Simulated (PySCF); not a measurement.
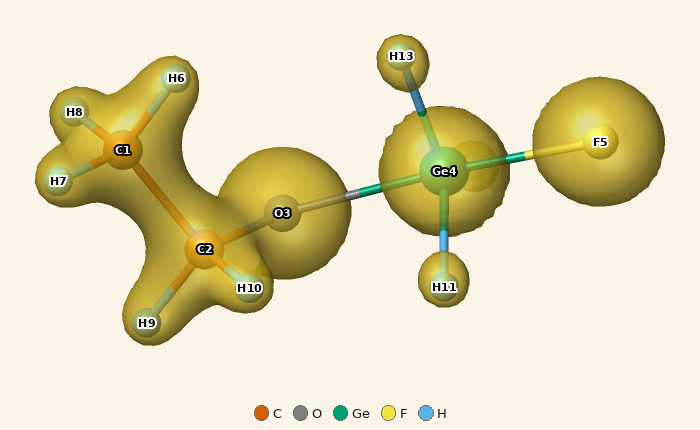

C2H8FGeO (charge −1). Isosurface of the total electron density at 1 e/Å³ (yellow), seen at a tilt.

Geometry: PBE0-D3(BJ)/def2-SVP.

These are results of DFT single point, gas phase, functional PBE0 in PySCF, not measurements.

```xyz
13

C     1.4650    0.5427   -0.4931
C     0.6746   -0.6408    0.0760
O    -0.2087   -0.2789    1.0420
Ge   -2.0911   -0.0074    0.5137
F    -3.8958    0.1362    0.0986
H     0.7761    1.2716   -0.9488
H     2.2019    0.2300   -1.2559
H     1.9997    1.0601    0.3212
H     1.4208   -1.3852    0.4591
H     0.1820   -1.1634   -0.7896
H    -1.9890   -1.3405   -0.3011
H    -2.3891    0.0851    2.0355
H    -1.7533    1.3053   -0.2640
```

Which contacts does the surface bridge?

Answer. At this value the surface falls into six separate pieces. It bridges the sampled C–O (1.36 Å) and C–C (1.53 Å) contacts, where the density stays above the isovalue. It is pinched off along the sampled Ge–F (1.86 Å) and Ge–O (1.97 Å) contacts. On the grid the lowest density along these lines, outside the cores, is 2 e/Å³ (C–O, 1.36 Å), 1.6 e/Å³ (C–C, 1.53 Å), 0.66 e/Å³ (Ge–F, 1.86 Å) and 0.59 e/Å³ (Ge–O, 1.97 Å).

Cost: the PySCF run behind this (13 atoms in its input) took 20 s (wall time) on one thread of Arm Neoverse N1, with a peak memory of 0.6 GiB. The host was shared with other jobs.
